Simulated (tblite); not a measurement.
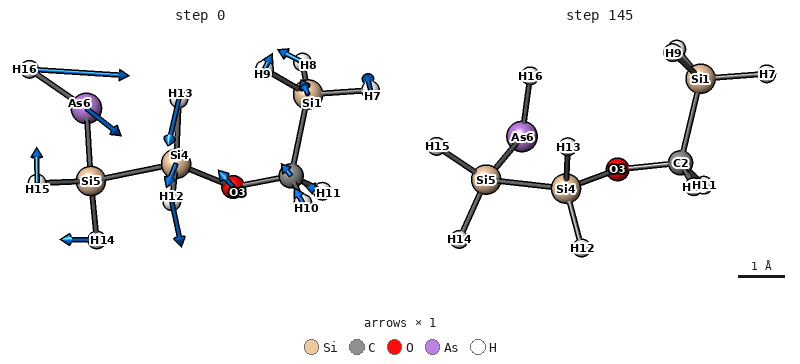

The structure of CH10AsOSi3 (multiplicity 2) before (left) and after (right) a relaxation, at one scale. The blue arrows give the displacements, at their true length.

The picture is a ball-and-stick view, seen from a free direction.

Level of theory: tblite 0.8.0, GFN2-xTB geometry optimisation, gas phase. 

**Describe what moved and what it gained.**

The largest move after the best rigid fit is that of H16, 2.23 Å. Largest moves by element: H 2.23 Å, As 1.04 Å, Si 0.65 Å, O 0.55 Å, C 0.37 Å. Near-neighbour distances that change, for instance: Si1–Si4 3.296 → 3.909 Å, O3–Si4 1.700 → 1.630 Å, Si1–C2 1.854 → 1.907 Å, Si4–Si5 2.257 → 2.306 Å. Bond angles that change, for instance: Si5–As6–H16 108.5° → 91.8°, Si5–Si4–H12 106.6° → 120.4°, C2–O3–Si4 115.3° → 127.5°. Among other motions, groups turn about Si4–Si5 by about 65°, C2–O3 by about 45°, Si5–As6 by about 45°. After 145 geometry steps the energy has fallen by 73.4 kJ/mol.

Run time: the GFN2-xTB geometry optimisation behind this (16 atoms in its input) took 1.4 s of wall time on one thread of Arm Neoverse V1, with a peak memory of 0.18 GiB. The host was shared with other jobs, which can slow a run.
